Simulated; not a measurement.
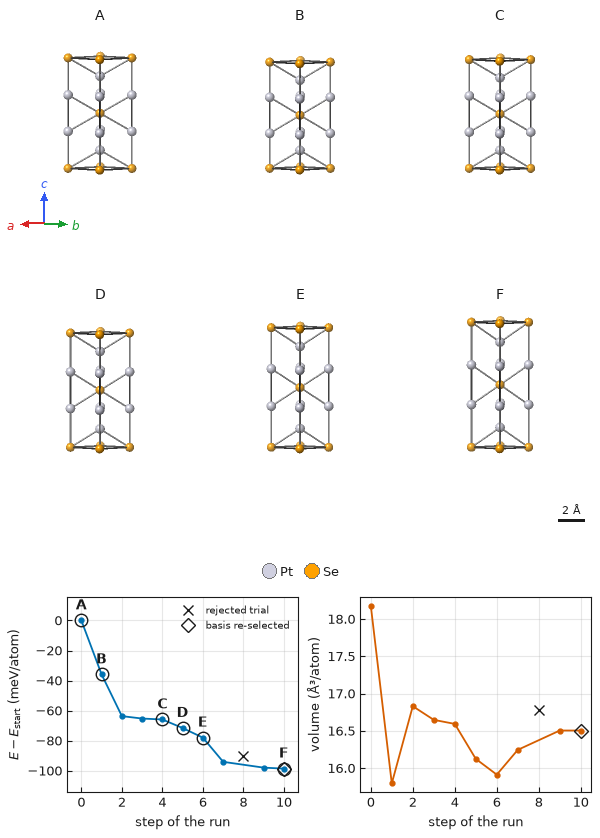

Frames of a relaxation of a crystal of Pt$_{2}$Se (built on the MoSi2 (C11b)_139 type) (coarse preliminary run), marked on the history of the run. The picture is a ball-and-stick view of the conventional cell (2 times the calculation's cell), seen from a free direction. Lengths and directions refer to the drawn axes.

Case: MoSi2 (C11b) type (I4/mmm, No. 139).

Level of theory: DFT PBE, scalar-relativistic, plane waves, PAW. Settings: plane-wave cutoff 420 eV; k-point mesh 6 × 6 × 6; occupations gaussian; smearing width 0.1 eV; no spin polarisation; cell and atoms relaxed; force threshold 0.04 eV/Å; at most 70 steps.

Describe the path.

Answer. The largest moves relative to the cell, 0.058 Å, are those of Pt atoms. Se stays in place. The drawn cell changes as follows: a = b 3.543 → 3.173 Å (−10.4 %), c 8.691 → 9.835 Å (+13.2 %); the volume changes by −9.2 %. Near-neighbour distances that change, for instance: Pt–Se 2.911 → 3.352 Å, Se–Se 3.543 → 3.173 Å, Pt–Se 2.886 → 2.736 Å. Bond angles that change, for instance: Se–Pt–Se 120.4° → 110.2°, Se–Pt–Se 75.7° → 70.9°. The space group stays I4/mmm (No. 139). The energy falls by 98.6 meV per atom in 8 accepted moves (10 points after the start). The largest force component goes from 0.28 to 0.0046 eV/Å. Pressure: −11.81 GPa at the start and 0.16 GPa at the end. The line search rejected the trial step at point 8 of the run, counted from 0. At 1 point the geometry stayed and the basis and grid were re-selected for the new cell (energy shift of 0.7 meV per atom at most each time). The run took 37 s on 1 thread of Arm Neoverse V1, on a shared host, peak memory 0.35 GiB. Energy changes below include the shifts from bases selected anew. From step 0 to 1: Pt atoms move most (0.04 Å), volume −13.1 %, energy −35.9 meV per atom. From step 1 to 4: Pt atoms move most (0.03 Å), volume +5.1 %, energy −30.0 meV per atom. From step 4 to 5: Pt atoms move most (0.05 Å), volume −2.8 %, energy −5.7 meV per atom. From step 5 to 6: Pt atoms move most (0.04 Å), volume −1.3 %, energy −6.4 meV per atom. From step 6 to 10: Pt atoms move most (0.03 Å), volume +3.7 %, energy −20.6 meV per atom.
